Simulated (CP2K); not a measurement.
# Two attempts at C2H8PSi (SMILES C[Si](C)P)

Aim: energy and gradient of C2H8PSi at PM6.

The calculation is run with CP2K 2026.2.

3 further runs of the same task are left out: 3 set aside as unsound or not needed.

### 1 Starting point

The species is C2H8PSi (12 atoms), meant as a doublet with charge 0. SMILES: `C[Si](C)P`. The shape is that of a GFN2-xTB optimisation. This is one conformer, not always the lowest.

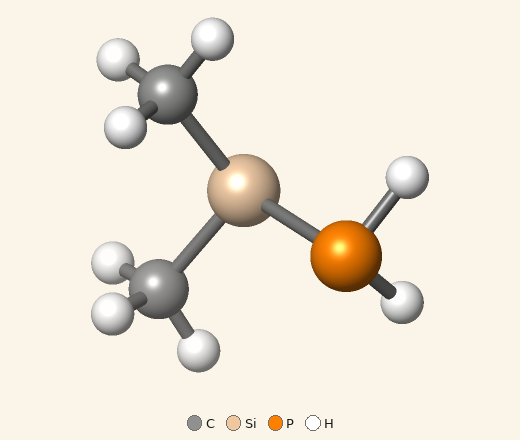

The structure, seen from a chosen angle (carbon grey, silicon light orange, phosphorus orange, hydrogen white).

### 2 Try one

Input file molecule.xyz:

```xyz
12

C     -0.492310     1.608190    -0.502360
Si     0.156740    -0.194980    -0.522950
C      1.500730    -0.359920     0.833470
P     -1.550300    -1.584220    -0.025290
H      0.265320     2.309470    -0.836500
H     -0.784450     1.887280     0.506920
H     -1.360610     1.722600    -1.144290
H      1.857010    -1.382200     0.919140
H      1.092120    -0.068490     1.798800
H      2.355180     0.276370     0.626640
H     -2.159990    -1.474580    -1.263640
H     -0.879430    -2.739530    -0.389940
```

Input file mol.inp:

```
&GLOBAL
    PROJECT mol
    RUN_TYPE ENERGY_FORCE
    PRINT_LEVEL MEDIUM
&END GLOBAL
&FORCE_EVAL
    METHOD QUICKSTEP
    &DFT
        CHARGE -2
        MULTIPLICITY 2
        UNRESTRICTED_KOHN_SHAM T
        ! Quickstep
        &QS
            METHOD PM6
            EPS_DEFAULT 1.0E-10
            &SE
                &COULOMB
                    CUTOFF [angstrom] 50
                    RC_RANGE [angstrom] 0
                &END COULOMB
                &EXCHANGE
                    CUTOFF [angstrom] 50
                    RC_RANGE [angstrom] 0
                &END EXCHANGE
            &END SE
        &END QS
        ! isolated system
        &POISSON
            PERIODIC NONE
            POISSON_SOLVER ANALYTIC
        &END POISSON
        &SCF
            SCF_GUESS ATOMIC
            EPS_SCF 1.0E-06
            MAX_SCF 80
            ADDED_MOS 2
            &DIAGONALIZATION
                ALGORITHM STANDARD
            &END DIAGONALIZATION
            &MIXING
                METHOD DIRECT_P_MIXING
                ALPHA 0.4
            &END MIXING
        &END SCF
        ! extra output
        &PRINT
            &MOMENTS
                PERIODIC F
                REFERENCE COM
                MAX_MOMENT 1
            &END MOMENTS
            &MO ON
                ENERGIES T
                OCCUPATION_NUMBERS T
                NDIGITS 6
                &EACH
                    QS_SCF 0
                &END EACH
                ADD_LAST NUMERIC
            &END MO
            &HIRSHFELD OFF
            &END HIRSHFELD
        &END PRINT
    &END DFT
    &SUBSYS
        ! box in angstrom
        &CELL
            ABC 14.5 15 13.1
            PERIODIC NONE
        &END CELL
        &TOPOLOGY
            COORD_FILE_NAME molecule.xyz
            COORD_FILE_FORMAT XYZ
            &CENTER_COORDINATES
            &END CENTER_COORDINATES
        &END TOPOLOGY
    &END SUBSYS
    ! extra output
    &PRINT
        &FORCES ON
        &END FORCES
    &END PRINT
&END FORCE_EVAL
```

Started as:

```
$ OMP_NUM_THREADS=1 cp2k.psmp -i mol.inp -o mol.out
```

The program printed:

```text
CP2K| version string:                                       CP2K version 2026.2
[...]
 GLOBAL| Method name                                                        CP2K
[...]
 GLOBAL| Run type                                                   ENERGY_FORCE
[...]
                             - Atoms:                                         12
[...]
                             - Spherical basis functions:                     34
[...]
 Number of electrons:                                                         14
[...]
     1 P_Mix/Diag. 0.40E+00    0.0     0.40407839       -12.7278689798 -1.27E+01
[...]
    34 DIIS/Diag.  0.11E-06    0.0     0.00000022       -20.9291581333 -1.88E-12
  *** SCF run converged in    34 steps ***
  Core-core repulsion energy [eV]:                           1370.45283307771228
  Core Hamiltonian energy [eV]:                              -939.41887856793187
  Two-electron integral energy [eV]:                        -2001.09062053648154
  Electronic energy [eV]:                                   -1939.96418883617230
  Total energy [eV]:                                         -569.51135575846035
  Atomic reference energy [eV]:                               569.34811789709829
  Heat of formation [kcal/mol]:                                -3.76435480816678
[...]
 SE_DIPOLE| Moment [Debye]          3.10181808       0.52429153      -3.86316190
 SE_DIPOLE| Derivative [a.u.]       0.00000000       0.00000000       0.00000000
 ENERGY| Total FORCE_EVAL ( QS ) energy [hartree]            -20.929158133250837
 FORCES| Atomic forces [hartree/bohr]
 FORCES|   Atom     x               y               z               |f|
 FORCES|      1 -3.37525615E-03  3.02245951E-02  2.40644081E-02   3.87816224E-02
 FORCES|      2 -5.86548292E-02 -8.17384762E-02 -3.28740033E-02   1.05840765E-01
 FORCES|      3  1.06778619E-02  1.61952516E-02  3.38794740E-02   3.90400008E-02
 FORCES|      4  5.78819731E-02  7.73897152E-02  2.72484071E-02   1.00408996E-01
 FORCES|      5  3.69531872E-03 -2.77558387E-03 -2.37586737E-03   5.19653655E-03
 FORCES|      6 -1.74958951E-03  2.65371218E-03  2.05645995E-03   3.78579969E-03
 FORCES|      7  1.13395624E-03 -6.31271030E-03 -2.60919971E-03   6.92416719E-03
 FORCES|      8 -3.77535075E-03 -1.57430744E-03 -6.12343483E-03   7.36397795E-03
 FORCES|      9  7.72123740E-04  3.60376154E-05  3.21935707E-03   3.31085091E-03
 FORCES|     10 -5.61743761E-05  1.33451273E-03 -4.61831724E-03   4.80759128E-03
 FORCES|     11 -3.01164704E-02  8.72682557E-03 -3.92682635E-02   5.02509283E-02
 FORCES|     12  2.35664367E-02 -4.41595722E-02 -2.59902026E-03   5.01218481E-02
 FORCES| Sum    -1.73472348E-17 -7.35522754E-16 -4.51028104E-16
[...]
```

It took 0.36 s on 1 thread of Arm Neoverse V1, shared host.

### 3 Diagnosis

The program ended normally, but the settings are unsound, so its numbers aren't properties of the molecule.

What is wrong: the charge typed isn't that of the species meant. To mend it: charge 0 in place of -2.

### 4 Second attempt

molecule.xyz is that of step 2.

Input file mol.inp:

```
&GLOBAL
   PROJECT mol
   RUN_TYPE ENERGY_FORCE
   PRINT_LEVEL MEDIUM
&END GLOBAL

&FORCE_EVAL
   METHOD QUICKSTEP
   &DFT
      CHARGE 0
      MULTIPLICITY 2
      UNRESTRICTED_KOHN_SHAM T
      &QS
         METHOD PM6
         EPS_DEFAULT 1.0E-10
         &SE
            &COULOMB
               CUTOFF [angstrom] 50
               RC_RANGE [angstrom] 0
            &END COULOMB
            &EXCHANGE
               CUTOFF [angstrom] 50
               RC_RANGE [angstrom] 0
            &END EXCHANGE
         &END SE
      &END QS
      &POISSON
         PERIODIC NONE
         POISSON_SOLVER ANALYTIC
      &END POISSON
      &SCF
         SCF_GUESS ATOMIC
         EPS_SCF 1.0E-06
         MAX_SCF 80
         ADDED_MOS 2
         &DIAGONALIZATION
            ALGORITHM STANDARD
         &END DIAGONALIZATION
         &MIXING
            METHOD DIRECT_P_MIXING
            ALPHA 0.4
         &END MIXING
      &END SCF
      &PRINT
         &MOMENTS
            PERIODIC F
            REFERENCE COM
            MAX_MOMENT 1
         &END MOMENTS
         &MO ON
            ENERGIES T
            OCCUPATION_NUMBERS T
            NDIGITS 6
            &EACH
               QS_SCF 0
            &END EACH
            ADD_LAST NUMERIC
         &END MO
         &HIRSHFELD OFF
         &END HIRSHFELD
      &END PRINT
   &END DFT
   &SUBSYS
      &CELL
         ABC [angstrom] 14.5 15 13.1
         PERIODIC NONE
      &END CELL
      &TOPOLOGY
         COORD_FILE_NAME molecule.xyz
         COORD_FILE_FORMAT XYZ
         &CENTER_COORDINATES
         &END CENTER_COORDINATES
      &END TOPOLOGY
   &END SUBSYS
   &PRINT
      &FORCES ON
      &END FORCES
   &END PRINT
&END FORCE_EVAL
```

Started as:

```
$ OMP_NUM_THREADS=1 cp2k.psmp -i mol.inp -o mol.out
```

The program printed:

```text
CP2K| version string:                                       CP2K version 2026.2
[...]
 GLOBAL| Method name                                                        CP2K
[...]
 GLOBAL| Run type                                                   ENERGY_FORCE
[...]
                             - Atoms:                                         12
[...]
                             - Spherical basis functions:                     34
[...]
 Number of electrons:                                                         13
[...]
     1 P_Mix/Diag. 0.40E+00    0.0     0.42095377       -14.2576499369 -1.43E+01
[...]
    17 DIIS/Diag.  0.15E-06    0.0     0.00000038       -21.0584407078 -5.89E-12
  *** SCF run converged in    17 steps ***
  Core-core repulsion energy [eV]:                           1370.45283307771228
  Core Hamiltonian energy [eV]:                              -906.60622970257452
  Two-electron integral energy [eV]:                        -2073.75183379030841
  Electronic energy [eV]:                                   -1943.48214659772884
  Total energy [eV]:                                         -573.02931352001656
  Atomic reference energy [eV]:                               569.34811789709829
  Heat of formation [kcal/mol]:                               -84.89039446673473
[...]
 SE_DIPOLE| Moment [Debye]         -0.63573018      -0.03210067       0.87147999
 SE_DIPOLE| Derivative [a.u.]       0.00000000       0.00000000       0.00000000
 ENERGY| Total FORCE_EVAL ( QS ) energy [hartree]            -21.058440707783582
 FORCES| Atomic forces [hartree/bohr]
 FORCES|   Atom     x               y               z               |f|
 FORCES|      1  6.70230271E-03 -1.98942213E-02 -4.94644319E-03   2.15677584E-02
 FORCES|      2 -7.18040534E-02 -4.11495962E-02  4.65973651E-02   9.49759222E-02
 FORCES|      3 -1.23986843E-02 -1.07410649E-03 -1.73072206E-02   2.13171518E-02
 FORCES|      4  8.36837355E-02  9.09376629E-02  8.98426848E-03   1.23908608E-01
 FORCES|      5  4.47294266E-03  4.11682570E-03 -1.93213905E-03   6.37876408E-03
 FORCES|      6 -1.53090993E-03  1.79901982E-03  6.27222128E-03   6.70230687E-03
 FORCES|      7 -5.24188444E-03  1.87090154E-03 -4.31183317E-03   7.04056321E-03
 FORCES|      8  3.16254328E-03 -6.04534099E-03  7.22826189E-04   6.86078023E-03
 FORCES|      9 -2.20838660E-03  2.07242486E-03  5.61443289E-03   6.37916710E-03
 FORCES|     10  4.95398240E-03  3.66927540E-03 -1.22404825E-03   6.28520626E-03
 FORCES|     11 -3.25926560E-02  9.11103512E-03 -3.81499026E-02   5.09971298E-02
 FORCES|     12  2.28010681E-02 -4.54138803E-02 -3.19527146E-04   5.08174313E-02
 FORCES| Sum     6.93889390E-18 -2.91433544E-16 -3.05311332E-16
[...]
```

It took 0.3 s on 1 thread of Arm Neoverse V1, shared host.

### 5 Summary of results

Level: PM6.

| quantity | value |
| --- | --- |
| total energy | -21.05844 Eh |
| dipole moment | 1.08 D |
| HOMO energy (highest over α and β) | -6.98 eV |
| LUMO energy (lowest over α and β) | -1.34 eV |
| heat of formation at this unrelaxed shape | -84.9 kcal/mol |
| largest force on an atom | 6.372 eV/Å |

**Reading.** The largest force is 6.37 eV/Å: too large for a shape near rest, so the state or the gradient is in doubt.
